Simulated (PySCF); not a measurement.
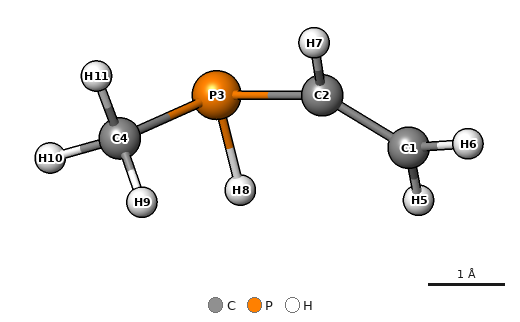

This is the input geometry for a relaxation of C₃H₇P. A ball-and-stick model, seen from a free direction.

The start comes from GFN2-xTB. Its atoms were then displaced at random by about 0.01 Å.

These are results of PBE0-D3(BJ)/def2-SVP geometry optimisation, gas phase in PySCF, not measurements.

```xyz
11

C     1.9760   -0.1978   -0.5810
C     0.9434   -0.3439    0.2545
P    -0.3079    0.9217    0.6686
C    -1.7619   -0.0131    0.1320
H     2.0890    0.7416   -1.1406
H     2.6836   -0.9395   -0.7643
H     0.8546   -1.2655    0.8151
H    -0.1256    1.6639   -0.5115
H    -1.6549   -0.4584   -0.8265
H    -2.6440    0.6659    0.1189
H    -2.0141   -0.8006    0.8727
```

What does the optimiser find from here?

The largest move after the best rigid fit is that of H7, 0.11 Å. By element the largest moves are H 0.11 Å, C 0.06 Å, P 0.04 Å. Among the contacts that change: C1–H6 1.041 → 1.095 Å, P3–C4 1.810 → 1.857 Å, C4–H9 1.062 → 1.099 Å, P3–H8 1.406 → 1.429 Å. Bond angles that change, for instance: C2–P3–C4 97.2° → 100.5°, C2–C1–H6 123.9° → 121.4°, H10–C4–H11 105.1° → 107.5°. After 5 geometry steps the energy has fallen by 13.9 kJ/mol.

The structure at the end:

```xyz
11

C     1.9815   -0.1931   -0.6009
C     0.9785   -0.3426    0.2693
P    -0.2989    0.8879    0.6811
C    -1.8252   -0.0105    0.1227
H     2.0715    0.6998   -1.2286
H     2.7573   -0.9569   -0.7149
H     0.9410   -1.2547    0.8808
H    -0.1199    1.7171   -0.4689
H    -1.7340   -0.4299   -0.8895
H    -2.6785    0.6833    0.1558
H    -2.0351   -0.8263    0.8308
```

After the run, drawn alike:

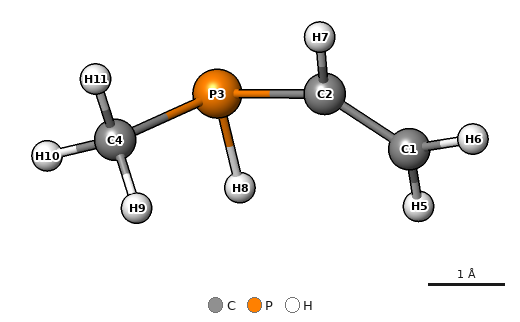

The PBE0-D3(BJ)/def2-SVP geometry optimisation behind this (11 atoms in its input) took 15 s of wall time on one thread of Intel Xeon Platinum 8375C, with a peak memory of 0.39 GiB. The host was shared with other jobs.
